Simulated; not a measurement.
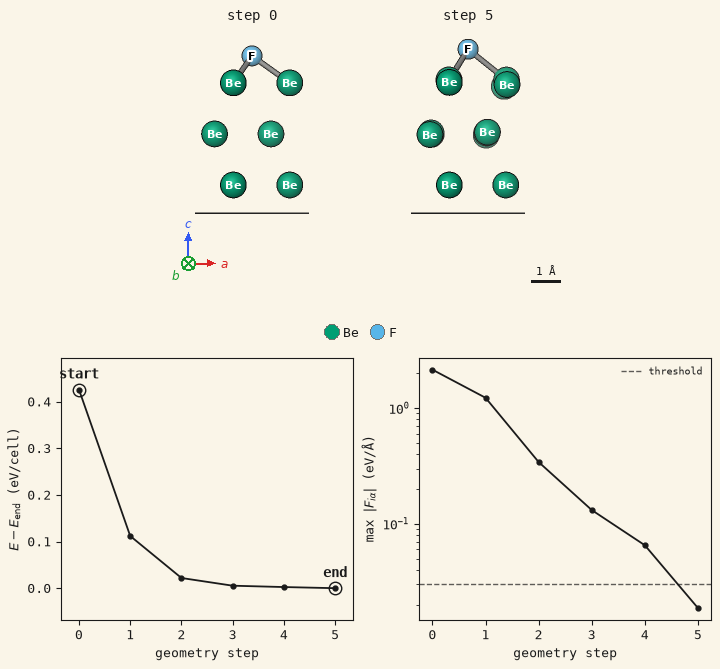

First and last geometry of a constrained relaxation of a slab of composition Be₁₈F, with the history of the run. The picture is a ball-and-stick view of the cell of the calculation, outlined in the plane, without the vacuum (origin shifted), seen along the b axis.

It is F on Be(0001), set down by a guess. The run was meant to prepare an end point of a later path (adatom hop) calculation, from a guessed geometry; whether the relaxed structure still is that end point isn't judged here. 6 atoms are held fixed.

These are results of DFT PBE-D3(BJ), scalar-relativistic, plane waves, PAW, not measurements.

Input
```yaml
crystal:
  lattice:
    - [4.58, 0.0, 0.0]
    - [3.435, 5.949595, 0.0]
    - [0.0, 0.0, 15.58843]
  atoms:
    - { symbol: Be, position: [0.0, 0.0, 0.0641501] }
    - { symbol: Be, position: [0.5, 0.0, 0.0641501] }
    - { symbol: Be, position: [0.0, 0.3333333, 0.0641501] }
    - { symbol: Be, position: [0.5, 0.3333333, 0.0641501] }
    - { symbol: Be, position: [0.0, 0.6666667, 0.0641501] }
    - { symbol: Be, position: [0.5, 0.6666667, 0.0641501] }
    - { symbol: Be, position: [-0.1666667, 0.2222222, 0.1792493] }
    - { symbol: Be, position: [0.3333333, 0.2222222, 0.1792493] }
    - { symbol: Be, position: [-0.1666667, 0.5555556, 0.1792493] }
    - { symbol: Be, position: [0.3333333, 0.5555556, 0.1792493] }
    - { symbol: Be, position: [-0.1666667, 0.8888889, 0.1792493] }
    - { symbol: Be, position: [0.3333333, 0.8888889, 0.1792493] }
    - { symbol: Be, position: [0.0, 0.0, 0.2943484] }
    - { symbol: Be, position: [0.5, 0.0, 0.2943484] }
    - { symbol: Be, position: [0.0, 0.3333333, 0.2943484] }
    - { symbol: Be, position: [0.5, 0.3333333, 0.2943484] }
    - { symbol: Be, position: [0.0, 0.6666667, 0.2943484] }
    - { symbol: Be, position: [0.5, 0.6666667, 0.2943484] }
    - { symbol: F, position: [0.1650724, 0.1257405, 0.3552911] }
basis:
  ecutwfc: 420.0
kpoints:
  mp_grid: { grid: [5, 4, 1] }
hamiltonian:
  xc: pbe
  dispersion: d3bj
scf:
  occupations: { method: gaussian, width: 0.15 }
  lower_state_search: "off"
relax:
  f_tol: 0.03
  max_steps: 60
  adjacent_minimum: "off"
  constraints: [{ sites: [0, 1, 2, 3, 4, 5] }]
```

Launched with:
```bash
dft run input.yaml --threads 1 --pin off --max-ram 3072MiB --backend cpu --events-out ev --progress --plain --runs-dir out
```

Did the run converge, and what did it change?

It converged. After 5 geometry steps the energy has fallen by 0.426 eV per cell of the calculation. Largest force component left free by the constraints: 2.1 eV/Å at the start, 0.019 eV/Å at the end. The atom that moves furthest is F19 (0.27 Å at 30° to the normal (+c side)). By element the largest moves are F 0.27 Å, Be 0.14 Å. The cell stays as it was. Among the contacts that change: Be15–F19 1.559 → 1.767 Å, Be14–F19 1.636 → 1.731 Å, Be13–F19 1.695 → 1.704 Å. Among the angles between lasting bonds that change: Be14–F19–Be15 91.5° → 82.8°, Be13–F19–Be15 89.4° → 85.3°. The run took 66 s on 1 thread of Arm Neoverse V1, on a shared host, peak memory 0.54 GiB.

Limits of the set-up: the cell has an odd number of electrons but was run without spin polarisation; the periodic images lie only 4.6 Å apart, so the values are limited by the cell's size.
